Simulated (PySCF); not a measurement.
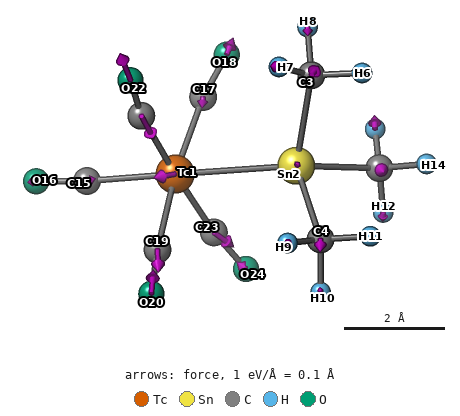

Starting geometry of C₈H₉O₅SnTc with the computed forces as purple arrows. The picture is a ball-and-stick view, seen at a tilt.

The start comes from GFN2-xTB. Its atoms were then displaced at random by about 0.03 Å.

All numbers below come from PBE0-D3(BJ)/def2-SVP geometry optimisation, gas phase in PySCF 2.14.0, density-fitted response routines. 

Q: What follows when this structure is relaxed?

A: It isn't relaxed: the largest force vector, on an O atom, is 8.74 eV/Å. The final displacements follow the starting forces only in part (cosine between the two patterns 0.31). A C atom moves most after the best rigid fit: 0.17 Å. By element the largest moves are C 0.17 Å, H 0.16 Å, O 0.15 Å, Tc 0.12 Å, Sn 0.10 Å. Near-neighbour distances that change, for instance: C–Tc 1.837 → 1.979 Å, C–H 1.188 → 1.100 Å, C–H 1.014 → 1.100 Å, C–Tc 1.902 → 1.978 Å. Among the angles between lasting bonds that change: H–C–H 100.4° → 108.7°, Sn–C–H 117.2° → 109.5°, Tc–C–O 170.7° → 178.4°. After 9 geometry steps the energy has fallen by 1.813 eV. The run took 7.8 min on 2 threads of Intel(R) Xeon(R) CPU @ 2.60GHz (shared host).
